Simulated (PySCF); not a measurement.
# NH3: NMR shifts at several levels of theory

How much do the NMR shifts of NH3 (`N`) depend on the level of theory, and what does each level cost?

The runs use PySCF 2.14.0, with density-fitted response routines of our own; the level of theory stands in each step. All values are computed, except where a source is named. Atoms count from 0, in the outputs and in this text.

## (1) The molecule as given

4 atoms, charge 0, multiplicity 1; geometry from: GFN2-xTB.

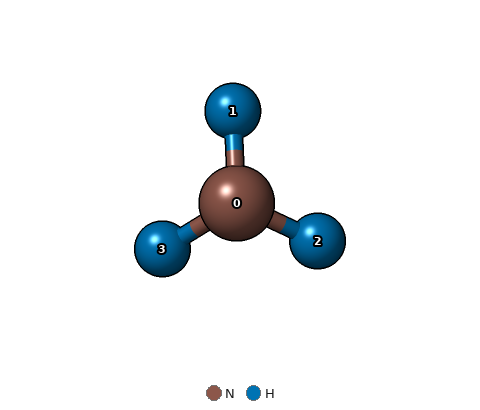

The starting geometry (nitrogen brown, hydrogen blue), atoms numbered.

## (2) Nuclear shieldings: X3LYP/pcseg-1

Job settings and geometry (Å):

```
{"job": {"kind": "nmr", "xc": "X3LYP", "basis": "pcseg-1", "pop": false}, "charge": 0, "multiplicity": 1}
N      0.005567     0.002694     0.269341
H      0.924501    -0.196064    -0.106804
H     -0.630350    -0.700539    -0.086466
H     -0.289484     0.898682    -0.098925
```

Level: GIAO X3LYP/pcseg-1 NMR shielding, non-relativistic, gas phase.

Command:

```sh
$ OMP_NUM_THREADS=1 python probes_run.py task.json out
```

This one command runs all jobs of the session in turn.

The program printed:

```text
coarse grid: 2928 points
cycle   1  E = -56.4839964218  dE = -7.564e-02  |g| = 3.661e-01  |ddm| = 1.540e+00
cycle   2  E = -56.4640535730  dE =  1.994e-02  |g| = 4.776e-01  |ddm| = 5.716e-01
cycle   3  E = -56.5131676469  dE = -4.911e-02  |g| = 1.785e-02  |ddm| = 3.279e-01
cycle   4  E = -56.5132357887  dE = -6.814e-05  |g| = 1.913e-03  |ddm| = 1.438e-02
cycle   5  E = -56.5132364757  dE = -6.870e-07  |g| = 2.510e-04  |ddm| = 1.337e-03
final grid: 27112 points
cycle   6  E = -56.5171393467  dE = -4.122e-06  |g| = 4.193e-03  |ddm| = 7.056e-03
cycle   7  E = -56.5171362506  dE =  3.096e-06  |g| = 5.714e-03  |ddm| = 6.413e-03
cycle   8  E = -56.5171430757  dE = -6.825e-06  |g| = 3.264e-05  |ddm| = 3.697e-03
cycle   9  E = -56.5171430760  dE = -2.952e-10  |g| = 9.023e-06  |ddm| = 3.534e-05
converged SCF energy = -56.5171430760

GIAO shielding tensors (ppm)
atom      isotropic    diamagn.    paramagn.     s11        s22        s33       span
  0 N      269.712     311.222     -41.511    233.965    287.575    287.595     53.630
  1 H       32.010      30.801       1.208     26.321     27.147     42.561     16.240
  2 H       32.007      30.801       1.205     26.319     27.144     42.556     16.237
  3 H       32.008      30.800       1.207     26.320     27.145     42.558     16.238
```

Run time: 0.39 s. Hardware: 1 thread of Intel Xeon at 2.30GHz, shared host.

Shifts follow as δ = σ(reference) − σ, with reference shieldings (ppm) from runs at the same level and on the same kind of geometry: 1H TMS 31.94, 15N NH3 269.7. The references are single molecules in the gas phase, so shifts against H2O, NH3, PH3, H3PO4 or CFCl3 are not on the usual liquid scales and can be off by tens of ppm. This molecule is itself the reference for 15N, where its shift is zero by definition. Atoms listed in one row are averaged.

```csv
atoms,environment,σ (ppm),δ (ppm)
"H1, H2, H3",hydrogen on a nitrogen,32.01,-0.07
N0,nitrogen bonded to 3 H,269.7,0.0
```

## (3) Nuclear shieldings: PW91/pcseg-1

Job settings and geometry (Å):

```
{"job": {"kind": "nmr", "xc": "PW91", "basis": "pcseg-1", "pop": false}, "charge": 0, "multiplicity": 1}
N      0.005567     0.002694     0.269341
H      0.924501    -0.196064    -0.106804
H     -0.630350    -0.700539    -0.086466
H     -0.289484     0.898682    -0.098925
```

Level: GIAO PW91/pcseg-1 NMR shielding, non-relativistic, gas phase.

The program printed:

```text
coarse grid: 2928 points
cycle   1  E = -56.4690465879  dE = -4.792e-02  |g| = 4.469e-01  |ddm| = 1.559e+00
cycle   2  E = -56.3873267774  dE =  8.172e-02  |g| = 7.481e-01  |ddm| = 8.729e-01
cycle   3  E = -56.5129000808  dE = -1.256e-01  |g| = 2.211e-02  |ddm| = 5.714e-01
cycle   4  E = -56.5130147724  dE = -1.147e-04  |g| = 3.127e-03  |ddm| = 2.472e-02
cycle   5  E = -56.5130167223  dE = -1.950e-06  |g| = 5.409e-04  |ddm| = 2.924e-03
final grid: 27112 points
cycle   6  E = -56.5166257348  dE = -6.395e-06  |g| = 6.780e-03  |ddm| = 9.834e-03
cycle   7  E = -56.5166070531  dE =  1.868e-05  |g| = 1.158e-02  |ddm| = 1.222e-02
cycle   8  E = -56.5166353620  dE = -2.831e-05  |g| = 8.500e-05  |ddm| = 7.842e-03
cycle   9  E = -56.5166353636  dE = -1.622e-09  |g| = 1.225e-05  |ddm| = 8.709e-05
cycle  10  E = -56.5166353636  dE = -3.510e-11  |g| = 9.083e-07  |ddm| = 1.189e-05
converged SCF energy = -56.5166353636

GIAO shielding tensors (ppm)
atom      isotropic    diamagn.    paramagn.     s11        s22        s33       span
  0 N      269.397     311.045     -41.647    232.829    287.672    287.691     54.862
  1 H       32.064      30.776       1.287     26.442     27.244     42.504     16.062
  2 H       32.061      30.777       1.284     26.441     27.241     42.500     16.059
  3 H       32.061      30.776       1.286     26.442     27.241     42.501     16.060
```

Run time: 0.43 s. Hardware: 1 thread of Intel Xeon at 2.30GHz, shared host.

This run: δ N0 0.0, H1 -0.28 ppm (means over like atoms).

## (4) Shielding tensors: HF/MINI

Job settings and geometry (Å):

```
{"job": {"kind": "nmr", "xc": "HF", "basis": "MINI", "pop": false}, "charge": 0, "multiplicity": 1}
N      0.005567     0.002694     0.269341
H      0.924501    -0.196064    -0.106804
H     -0.630350    -0.700539    -0.086466
H     -0.289484     0.898682    -0.098925
```

Level: GIAO HF/MINI NMR shielding, non-relativistic, gas phase.

The program printed:

```text
final grid: 27112 points
cycle   1  E = -55.7127246170  dE =  1.114e-02  |g| = 2.268e-01  |ddm| = 2.201e+00
cycle   2  E = -55.7302732603  dE = -1.755e-02  |g| = 5.309e-02  |ddm| = 4.170e-01
cycle   3  E = -55.7313014220  dE = -1.028e-03  |g| = 1.153e-02  |ddm| = 8.546e-02
cycle   4  E = -55.7314202008  dE = -1.188e-04  |g| = 2.014e-03  |ddm| = 4.772e-02
cycle   5  E = -55.7314241515  dE = -3.951e-06  |g| = 1.233e-04  |ddm| = 1.093e-02
cycle   6  E = -55.7314241633  dE = -1.175e-08  |g| = 3.812e-07  |ddm| = 6.110e-04
cycle   7  E = -55.7314241633  dE = -1.279e-13  |g| = 1.798e-08  |ddm| = 2.027e-06
converged SCF energy = -55.7314241633

GIAO shielding tensors (ppm)
atom      isotropic    diamagn.    paramagn.     s11        s22        s33       span
  0 N      318.167     308.955       9.212    273.985    340.235    340.282     66.297
  1 H       31.108      27.085       4.023     24.799     26.528     41.997     17.198
  2 H       31.105      27.079       4.026     24.799     26.526     41.992     17.193
  3 H       31.106      27.082       4.024     24.799     26.526     41.993     17.194
```

Wall time 0.07 s (1 thread of Intel Xeon at 2.30GHz, shared host).

In short: δ N0 0.0, H1 0.17 ppm (means over like atoms).

## (5) Nuclear shieldings: LDA/MINI

Job settings and geometry (Å):

```
{"job": {"kind": "nmr", "xc": "LDA", "basis": "MINI", "pop": false}, "charge": 0, "multiplicity": 1}
N      0.005567     0.002694     0.269341
H      0.924501    -0.196064    -0.106804
H     -0.630350    -0.700539    -0.086466
H     -0.289484     0.898682    -0.098925
```

Level: GIAO LDA/MINI NMR shielding, non-relativistic, gas phase.

The program printed:

```text
coarse grid: 2928 points
cycle   1  E = -55.5592392944  dE =  8.260e-02  |g| = 4.075e-01  |ddm| = 2.178e+00
cycle   2  E = -55.5436467147  dE =  1.559e-02  |g| = 4.712e-01  |ddm| = 1.264e+00
cycle   3  E = -55.6137072522  dE = -7.006e-02  |g| = 5.151e-03  |ddm| = 6.860e-01
cycle   4  E = -55.6137287176  dE = -2.147e-05  |g| = 3.804e-04  |ddm| = 2.529e-02
cycle   5  E = -55.6137287759  dE = -5.825e-08  |g| = 9.897e-06  |ddm| = 8.724e-04
final grid: 27112 points
cycle   6  E = -55.6105132954  dE =  1.255e-07  |g| = 1.505e-03  |ddm| = 4.124e-03
cycle   7  E = -55.6105130353  dE =  2.601e-07  |g| = 1.759e-03  |ddm| = 4.711e-03
cycle   8  E = -55.6105140040  dE = -9.687e-07  |g| = 7.808e-06  |ddm| = 2.542e-03
cycle   9  E = -55.6105140040  dE = -3.712e-11  |g| = 3.222e-07  |ddm| = 2.579e-05
converged SCF energy = -55.6105140040

GIAO shielding tensors (ppm)
atom      isotropic    diamagn.    paramagn.     s11        s22        s33       span
  0 N      301.470     310.312      -8.843    256.623    323.868    323.918     67.295
  1 H       30.880      26.812       4.067     24.796     26.597     41.246     16.450
  2 H       30.877      26.807       4.071     24.796     26.595     41.241     16.445
  3 H       30.878      26.810       4.069     24.796     26.596     41.242     16.446
```

Wall time 0.16 s (1 thread of Intel Xeon at 2.30GHz, shared host).

Key values: δ N0 0.0, H1 -0.48 ppm (means over like atoms).

## (6) Shielding tensors: PBE/MINI

Job settings and geometry (Å):

```
{"job": {"kind": "nmr", "xc": "PBE", "basis": "MINI", "pop": false}, "charge": 0, "multiplicity": 1}
N      0.005567     0.002694     0.269341
H      0.924501    -0.196064    -0.106804
H     -0.630350    -0.700539    -0.086466
H     -0.289484     0.898682    -0.098925
```

With the program's defaults for keys left out, this is: GIAO PBE/MINI NMR shielding, non-relativistic, gas phase.

The program printed:

```text
coarse grid: 2928 points
cycle   1  E = -55.9629082428  dE =  8.226e-02  |g| = 3.908e-01  |ddm| = 2.170e+00
cycle   2  E = -55.9508157333  dE =  1.209e-02  |g| = 4.426e-01  |ddm| = 1.214e+00
cycle   3  E = -56.0134960288  dE = -6.268e-02  |g| = 4.785e-03  |ddm| = 6.571e-01
cycle   4  E = -56.0135136091  dE = -1.758e-05  |g| = 3.078e-04  |ddm| = 2.273e-02
cycle   5  E = -56.0135136430  dE = -3.397e-08  |g| = 1.356e-05  |ddm| = 5.596e-04
final grid: 27112 points
cycle   6  E = -56.0078199803  dE = -3.806e-07  |g| = 3.771e-03  |ddm| = 1.169e-02
cycle   7  E = -56.0078185552  dE =  1.425e-06  |g| = 4.323e-03  |ddm| = 1.181e-02
cycle   8  E = -56.0078244773  dE = -5.922e-06  |g| = 7.755e-06  |ddm| = 6.334e-03
cycle   9  E = -56.0078244773  dE = -3.526e-11  |g| = 8.051e-07  |ddm| = 2.801e-05
converged SCF energy = -56.0078244773

GIAO shielding tensors (ppm)
atom      isotropic    diamagn.    paramagn.     s11        s22        s33       span
  0 N      293.946     309.420     -15.473    250.709    315.540    315.589     64.880
  1 H       31.046      26.868       4.178     25.083     27.045     41.012     15.929
  2 H       31.044      26.863       4.181     25.083     27.043     41.007     15.924
  3 H       31.045      26.866       4.179     25.083     27.043     41.008     15.925
```

It took 0.22 s on 1 thread of Intel Xeon at 2.30GHz, shared host.

In short: δ N0 0.0, H1 -0.43 ppm (means over like atoms).

## (7) Nuclear shieldings: BLYP/MINI

Job settings and geometry (Å):

```
{"job": {"kind": "nmr", "xc": "BLYP", "basis": "MINI", "pop": false}, "charge": 0, "multiplicity": 1}
N      0.005567     0.002694     0.269341
H      0.924501    -0.196064    -0.106804
H     -0.630350    -0.700539    -0.086466
H     -0.289484     0.898682    -0.098925
```

Level: GIAO BLYP/MINI NMR shielding, non-relativistic, gas phase.

The program printed:

```text
coarse grid: 2928 points
cycle   1  E = -56.0065226597  dE =  8.682e-02  |g| = 3.952e-01  |ddm| = 2.169e+00
cycle   2  E = -55.9943272808  dE =  1.220e-02  |g| = 4.470e-01  |ddm| = 1.238e+00
cycle   3  E = -56.0587892845  dE = -6.446e-02  |g| = 4.803e-03  |ddm| = 6.695e-01
cycle   4  E = -56.0588077150  dE = -1.843e-05  |g| = 3.319e-04  |ddm| = 2.348e-02
cycle   5  E = -56.0588077547  dE = -3.970e-08  |g| = 1.264e-05  |ddm| = 6.166e-04
final grid: 27112 points
cycle   6  E = -56.0527110423  dE =  1.952e-07  |g| = 2.136e-03  |ddm| = 6.070e-03
cycle   7  E = -56.0527105756  dE =  4.668e-07  |g| = 2.454e-03  |ddm| = 6.762e-03
cycle   8  E = -56.0527124974  dE = -1.922e-06  |g| = 6.368e-06  |ddm| = 3.626e-03
cycle   9  E = -56.0527124975  dE = -2.501e-11  |g| = 4.063e-07  |ddm| = 2.237e-05
converged SCF energy = -56.0527124975

GIAO shielding tensors (ppm)
atom      isotropic    diamagn.    paramagn.     s11        s22        s33       span
  0 N      289.562     309.586     -20.024    248.060    310.288    310.336     62.276
  1 H       31.020      26.849       4.171     25.078     27.165     40.817     15.739
  2 H       31.018      26.843       4.175     25.078     27.163     40.812     15.734
  3 H       31.018      26.846       4.173     25.078     27.163     40.813     15.735
```

Wall time 0.21 s (1 thread of Intel Xeon at 2.30GHz, shared host).

In short: δ N0 0.0, H1 -0.35 ppm (means over like atoms).

(Part 1 of 2 ends here.)
